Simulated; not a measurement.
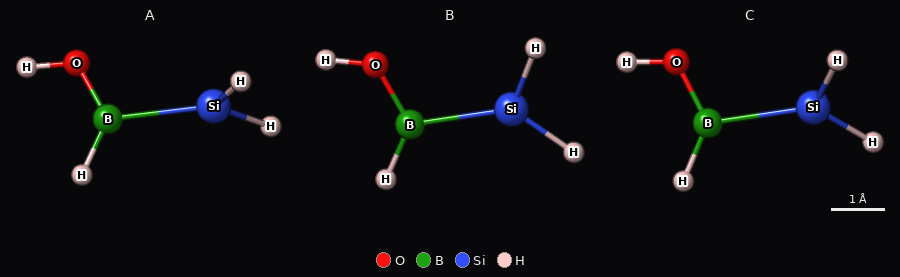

3 geometries from one relaxation of BSiH₄O (charge +1), in shuffled order. Style: ball-and-stick. Shown at a tilt.

Level of theory: RKS PBE0-D4/def2-TZVP. Settings: force threshold 0.005 eV/Å; at most 200 steps.

> Put them in the order of the run, from the start to the converged end.

B, C, A. They are steps 0, 4, 16, at +11.6 kJ/mol, +2.03 kJ/mol relative to the last. Over 12 accepted moves (16 points after the start) the energy falls by 11.6 kJ/mol. Largest force component: 0.83 eV/Å at the start, 0.0037 eV/Å at the end. The line search rejected the trial steps at points 5, 8, 12, 14 of the run, counted from 0. An H atom moves most after the best rigid fit: 0.84 Å. Largest moves by element: H 0.84 Å, O 0.44 Å, B 0.19 Å, Si 0.07 Å. Near-neighbour distances that change, for instance: B–Si 2.010 → 2.056 Å, B–H 1.178 → 1.195 Å, B–O 1.308 → 1.320 Å, H–Si 1.468 → 1.480 Å. Among the angles between lasting bonds that change: Si–B–H 124.6° → 117.1°, B–O–H 123.9° → 117.2°, B–Si–H 128.7° → 123.5°. Among other motions, groups turn about B–Si by about 70°.

The PBE0-D4/def2-TZVP relaxation behind this (7 atoms in its input) took 27 s of wall time on 2 threads of Arm Neoverse V2. Command: `dft run in.yaml --threads 2 --pin off --events-out ev --progress --plain --max-ram 4352MiB`. The host was shared, and the program was a development build.
